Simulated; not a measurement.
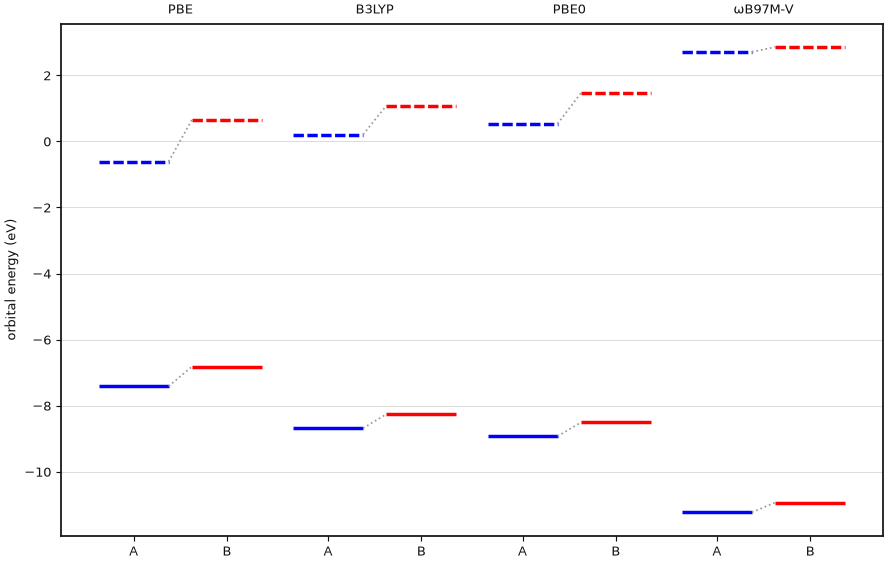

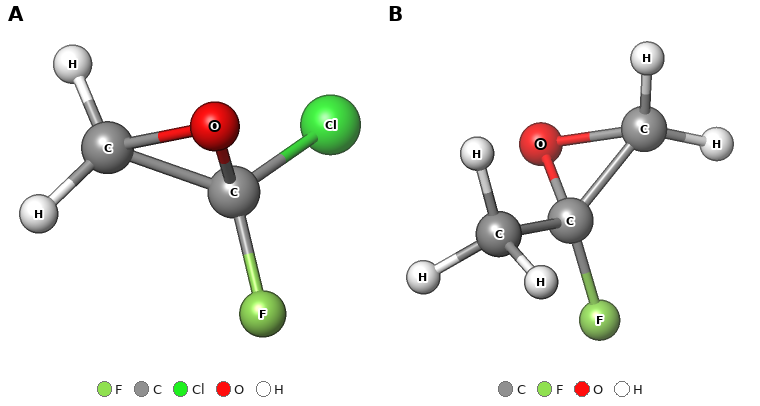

One change: A, C₂H₂ClFO (SMILES F[C@@]1(Cl)CO1), becomes B, C₃H₅FO (SMILES C[C@]1(F)CO1). Cl on C is replaced by CH₃. HOMO (solid) and LUMO (dashed) computed in def2-TZVPP at PBE0-D4/def2-TZVP geometries, both minima by their frequencies, gas phase. Empty levels above zero depend strongly on the basis.

**What does the change do to HOMO and LUMO?**

PBE: the HOMO rises by 0.60 eV, the LUMO rises by 1.27 eV, and the separation goes from 6.80 to 7.48 eV. B3LYP: the HOMO rises by 0.43 eV, the LUMO rises by 0.88 eV, and the separation goes from 8.89 to 9.34 eV. PBE0: the HOMO rises by 0.42 eV, the LUMO rises by 0.93 eV, and the separation goes from 9.46 to 9.97 eV. ωB97M-V: the HOMO rises by 0.30 eV, the LUMO rises by 0.15 eV, and the separation goes from 13.93 to 13.79 eV.

**Do the functionals agree on the effect?**

They agree on the direction for both levels; the HOMO shift lies between 0.30 and 0.60 eV and the LUMO shift between 0.15 and 1.27 eV, while the separations themselves differ by up to 7.1 eV between functionals.
